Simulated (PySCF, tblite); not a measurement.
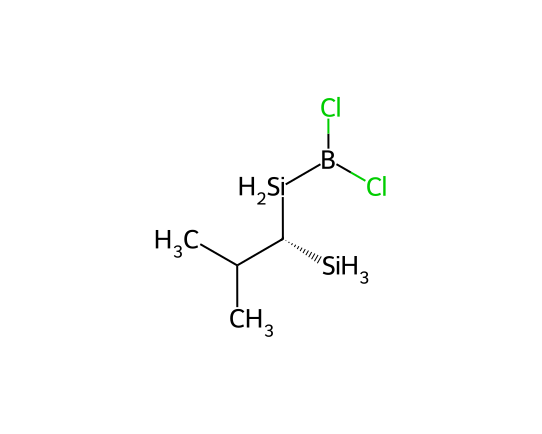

Skeletal drawing of a molecule.

Write the SMILES.

Answer. CC(C)[C@@H]([SiH3])[SiH2]B(Cl)Cl

Give the formula, hydrogens included.

Answer. C4H13BCl2Si2.

An optimisation with GFN2-xTB gave a structure of which point group?

Answer. C1.

More results for the same structure follow; atom numbers are the same in all pictures, views and colours differ. The computed structure is the end point of a GFN2-xTB optimisation. A GFN2-xTB frequency run at this geometry shows a minimum.

**Shape**

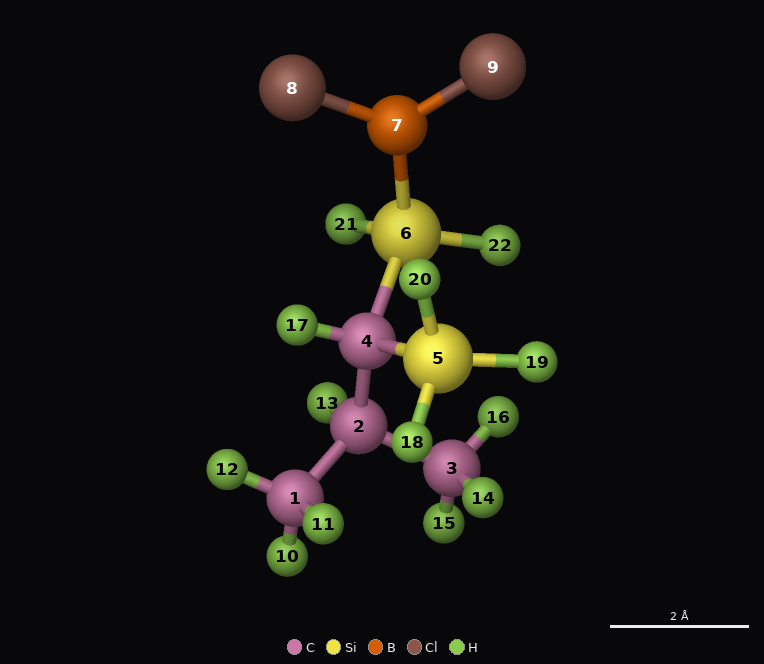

A GFN2-xTB frequency run at this geometry shows a minimum.

What are the angles C2–C1–H12, C2–C3–H14, C2–C4–Si5, C2–C4–H17, C3–C2–C4, C4–C2–H13, C4–Si6–B7, Si5–C4–Si6, Si6–B7–Cl8, Si6–B7–Cl9, B7–Si6–H21, B7–Si6–H22?

| angle | degrees |
| --- | --- |
| C2–C1–H12 | 110.8 |
| C2–C3–H14 | 110.5 |
| C2–C4–Si5 | 115.9 |
| C2–C4–H17 | 106.4 |
| C3–C2–C4 | 112.3 |
| C4–C2–H13 | 107.9 |
| C4–Si6–B7 | 109.0 |
| Si5–C4–Si6 | 111.0 |
| Si6–B7–Cl8 | 121.2 |
| Si6–B7–Cl9 | 122.3 |
| B7–Si6–H21 | 112.5 |
| B7–Si6–H22 | 112.2 |

**NMR shielding**

The questions are on isotropic NMR shieldings of the C atoms. A GFN2-xTB frequency run at this geometry shows a minimum. Level of theory: GIAO PBE0/pcSseg-1 NMR shielding, non-relativistic, gas phase (PySCF 2.14.0).

Give the isotropic NMR shieldings of the C atoms atom by atom.

```
atom  σ (ppm)
  C1    159.4
  C2    153.5
  C3    163.6
  C4    173.5
```

**Charges**

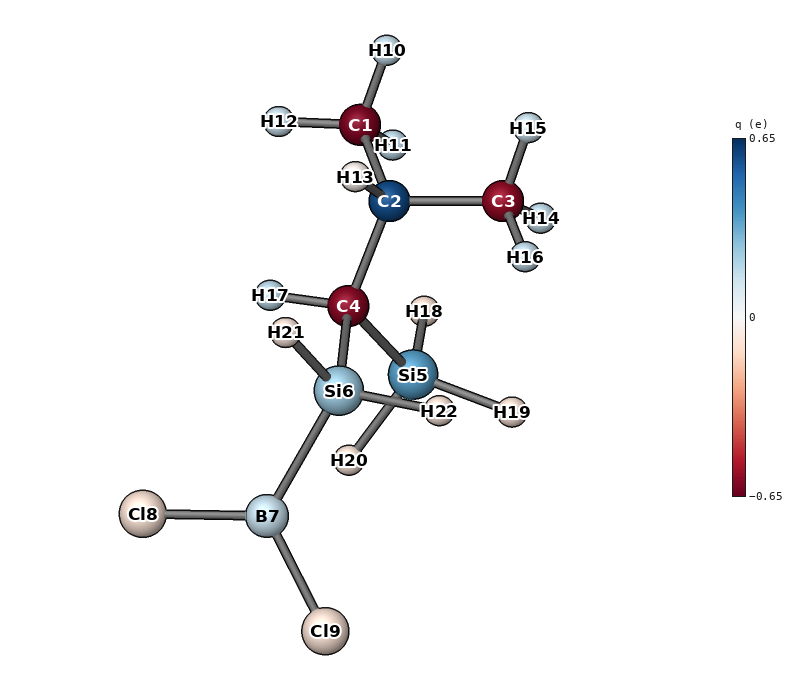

Atoms are coloured by their ESP-fitted charges. A GFN2-xTB frequency run at this geometry shows a minimum. Level of theory: PBE0/pcSseg-1, gas phase (PySCF 2.14.0).

List the ESP-fitted charges.

```tsv
atom	value (e)
C1	−0.61
C2	0.58
C3	−0.58
C4	−0.59
Si5	0.35
Si6	0.24
B7	0.15
Cl8	−0.09
Cl9	−0.09
H10	0.14
H11	0.17
H12	0.14
H13	−0.03
H14	0.15
H15	0.14
H16	0.15
H17	0.17
H18	−0.09
H19	−0.09
H20	−0.08
H21	−0.07
H22	−0.07
```

**Electronic properties**

A GFN2-xTB frequency run at this geometry shows a minimum. Method: PBE0/pcSseg-1, gas phase (PySCF 2.14.0).

Estimate the LUMO energy (Kohn–Sham orbital).

Answer. −2.16 eV.

Give the dipole moment at this level.

Answer. 1.47 D.

Estimate the HOMO energy (Kohn–Sham orbital).

Answer. −8.08 eV.

The geometry is semi-empirical. Around B, Si such bond lengths and angles can be off by a tenth of an ångström or more and by several degrees, and values that hang on the shape move with them.

Wall times with 22 atoms in the input: PBE0/pcSseg-1 NMR shielding in PySCF, 1.9 min, on one thread of Arm Neoverse N1. The hosts were shared with other jobs.
